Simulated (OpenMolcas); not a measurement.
**GaCl2O (SMILES [O][Ga]([Cl])[Cl]): the vertical electron affinity, rung by rung**

GaCl2O has 4 atoms, charge 0, and is taken as a doublet. SMILES: `[O][Ga]([Cl])[Cl]`. The coordinates come from a PBE0-D4/def2-TZVP relaxation.

Quantity: the vertical electron affinity (to the singlet anion), in eV. The values are calculated.

The electron affinity is E(neutral) − E(anion): positive where the electron is bound.

| level | kind | program | value (eV) | CPU time (all runs) |
| --- | --- | --- | --- | --- |
| USVWN5/aug-cc-pVDZ | LDA | OpenMolcas | 3.80 | 67 s |
| U-revPBE/aug-cc-pVDZ | GGA | OpenMolcas | 3.28 | 91 s |
| UBLYP/aug-cc-pVDZ | GGA | OpenMolcas | 3.30 | 94 s |
| UPBE/aug-cc-pVDZ | GGA | OpenMolcas | 3.40 | 99 s |
| U-r2SCAN/aug-cc-pVDZ | meta-GGA | OpenMolcas | 3.16 | 1.8 min |
| UTPSS/aug-cc-pVDZ | meta-GGA | OpenMolcas | 3.22 | 1.8 min |
| UB3LYP/aug-cc-pVDZ | global hybrid | OpenMolcas | 3.22 | 91 s |
| UBHLYP/aug-cc-pVDZ | global hybrid | OpenMolcas | 2.64 | 85 s |

All-electron rows without a relativistic Hamiltonian named are non-relativistic. Where it was recorded, the anion's HOMO is positive in U-revPBE/aug-cc-pVDZ, UBLYP/aug-cc-pVDZ, UPBE/aug-cc-pVDZ: a fault of the level (basis or self-interaction), which says nothing on whether the real anion is bound. The values span 2.64 to 3.80 eV. Times are those of the runs behind each value, whatever else they computed, on shared processors: orders of magnitude only.

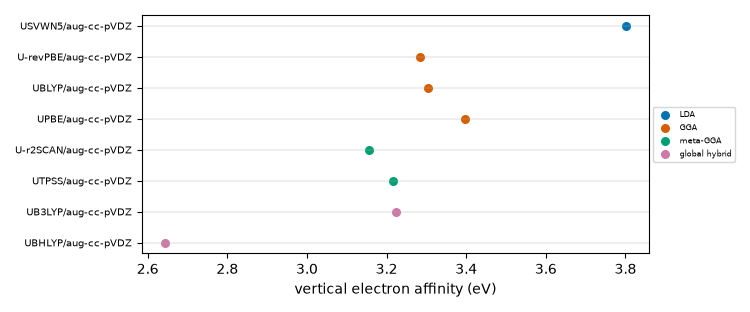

The values of the table, level by level.
